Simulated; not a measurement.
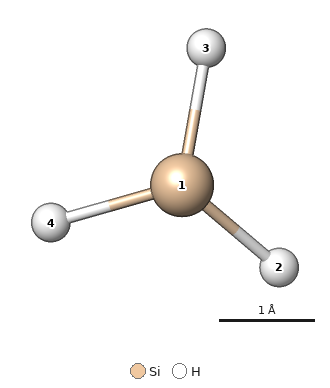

Fig. 1: The input geometry (ball-and-stick view, seen on its broad side; atoms are numbered from 1 in the order of the input).

# Run report: SiH3, single-point calculation

SiH3, multiplicity 2, computed with B2PLYP/def2-SVP, UKS.

The geometry was optimised with B3LYP/def2-SVP.

**Input file**
```yaml
crystal:
  periodic: [false, false, false]
  atoms:
    - {symbol: Si, position_ang: [-1.365865, 0.875312, -1.217331]}
    - {symbol: H, position_ang: [-2.409996, -0.092044, -0.767101]}
    - {symbol: H, position_ang: [-1.425853, 1.081175, -2.694736]}
    - {symbol: H, position_ang: [-1.486287, 2.172957, -0.489032]}
basis:
  gaussian: {orbitals: def2-SVP}
total_charge: 0
magnetization: {spin_polarized: true, initial_magnetization: 1}
hamiltonian: {xc: {name: B2PLYP}}
correlation: {frozen_orbitals: {H: 0, Si: 5}}
```

Run on 1 thread of Arm Neoverse V2, 24 GiB of memory available, shared host.

Run as:
```bash
dft run in.yaml --threads 1 --pin off --max-ram 3480MiB --events-out events.jsonl --progress --plain --runs-dir runs
```

**Log**
```
Functional definition: B2PLYP
  name "B2PLYP"
  parameter a = 0.53
  parameter c = 0.27
  exchange = (1 - a)*b88_x + a*exact_x
  correlation = (1 - c)*lyp_c + c*(mp2_os + mp2_ss)
325 factors; integrals over basis functions are off by at most 1.1e-3 eV
mean field evaluation 1: about -7917.4371 eV, gradient 4.2e0 eV
mean field evaluation 2: about -7917.4369 eV, gradient 4.2e0 eV
mean field evaluation 4: about -7917.6260 eV, gradient 2.8e-1 eV
mean field evaluation 8: about -7917.6273 eV, gradient 5.7e-3 eV
mean field -7917.62730668 eV, -290.9674367598 hartree, gradient 4.8e-6 eV, S^2 0.752135; 0 other end points of the search recorded, 0 dependent functions left out
5 core orbitals not correlated: weight in the atoms' cores, before any rotation towards them, 1.000 or more for the frozen orbitals, at most 0.000 for the correlated occupied ones
reference -7917.62742439 eV, -290.9674410858 hartree; 4, 3 occupied and 24, 25 virtual orbitals, 325 factors
second order -3.17007386 eV of doubles, -0.00000000 eV of singles
Total energy: -7918.48334434 eV, -290.9988955635 hartree
```

**Key numbers**

| quantity | value |
| --- | --- |
| outcome | converged |
| total energy | −290.998896 hartree |
| SCF energy | −290.967441 hartree |
| basis functions | 33 |
| ⟨S²⟩ | 0.752 |
| SCF solution under orbital rotations | stable |
| wall time | 0.56 s |
| peak memory | 0.083 GiB |
